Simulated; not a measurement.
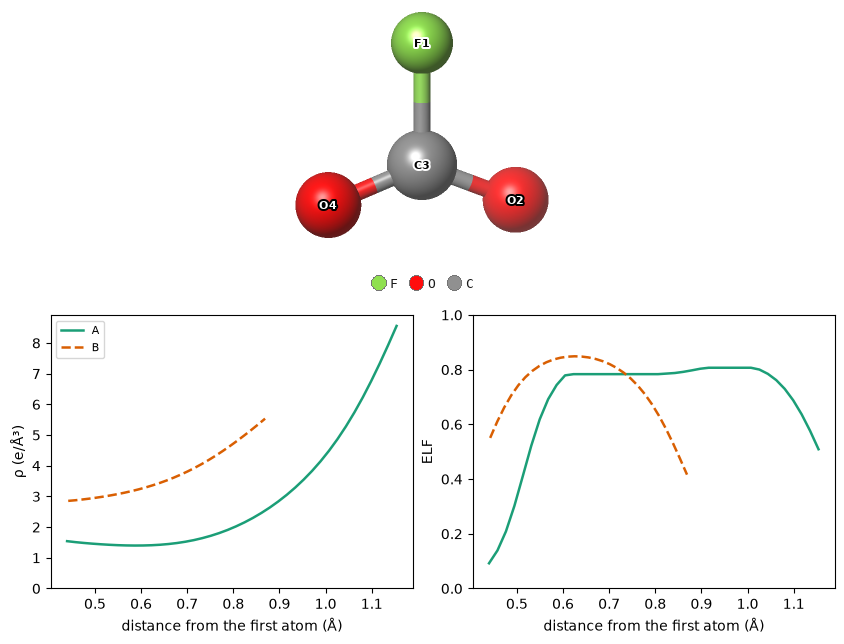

CFO₂ (charge −1). Electron density and ELF along straight lines between neighbouring atoms. The curves leave out the atomic cores. The structure is drawn too.

Geometry: PBE0-D4/def2-TZVP.

The calculation used an electronic-structure code, RKS PBE0-D4/def2-TZVPPD.

```
atom    x (Å)    y (Å)    z (Å)
   F  -0.0941  -0.0492  -1.3200
   O  -0.9160  -0.5757   0.6805
   C   0.0100   0.0052   0.1404
   O   1.0001   0.6196   0.4993
```

Q: Which curve belongs to which contact (C–F and C–O)? The first atom named is at distance zero.

A: Curve A: C–F (1.47 Å): ρ at the midpoint is about 1.6 e/Å³, with its minimum of 1.4 e/Å³ about 0.6 Å from C; the ELF peaks at about 0.80 between the atoms (a polar covalent bond). Curve B: C–O (1.22 Å): the density is about 3.3 e/Å³ at the midpoint; the ELF peaks at about 0.85 between the atoms: a short, multiple covalent bond.

The PBE0-D4/def2-TZVPPD run behind this (4 atoms in its input) took 1.4 s of wall time on 2 threads of Arm Neoverse V1. Launch command: `dft run in.yaml --threads 2 --pin off --events-out ev --progress --plain --max-ram 5222MiB`. The host was shared, so the time is rough. The program was a development build.
